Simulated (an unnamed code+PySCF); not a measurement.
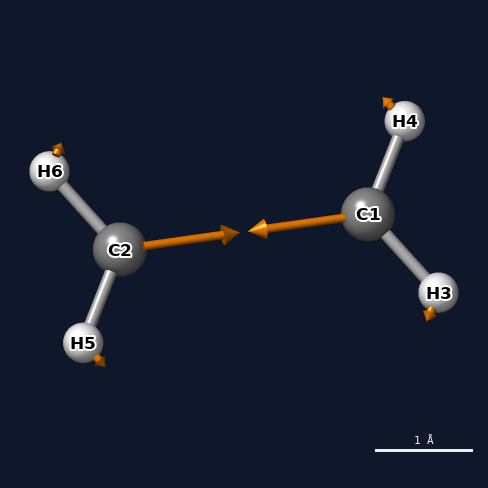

Source: calculation with the unnamed code+PySCF.

Arrows show the forces on the atoms, 0.2 Å of arrow for 1 eV/Å; forces under a tenth of the largest aren't drawn. Level of theory: R-PBE0/STO-3G (unnamed code).

List the force components in the frame of the picture (x right, y up, z towards the viewer), in eV/Å.

```json
{"atom": "C1", "Fx": "−5.01", "Fy": "−0.71", "Fz": "1.13"}
{"atom": "C2", "Fx": "5.01", "Fy": "0.71", "Fz": "−1.13"}
{"atom": "H3", "Fx": "−0.27", "Fy": "−0.66", "Fz": "0.24"}
{"atom": "H4", "Fx": "−0.51", "Fy": "0.55", "Fz": "−0.06"}
{"atom": "H5", "Fx": "0.51", "Fy": "−0.55", "Fz": "0.06"}
{"atom": "H6", "Fx": "0.27", "Fy": "0.66", "Fz": "−0.24"}
```
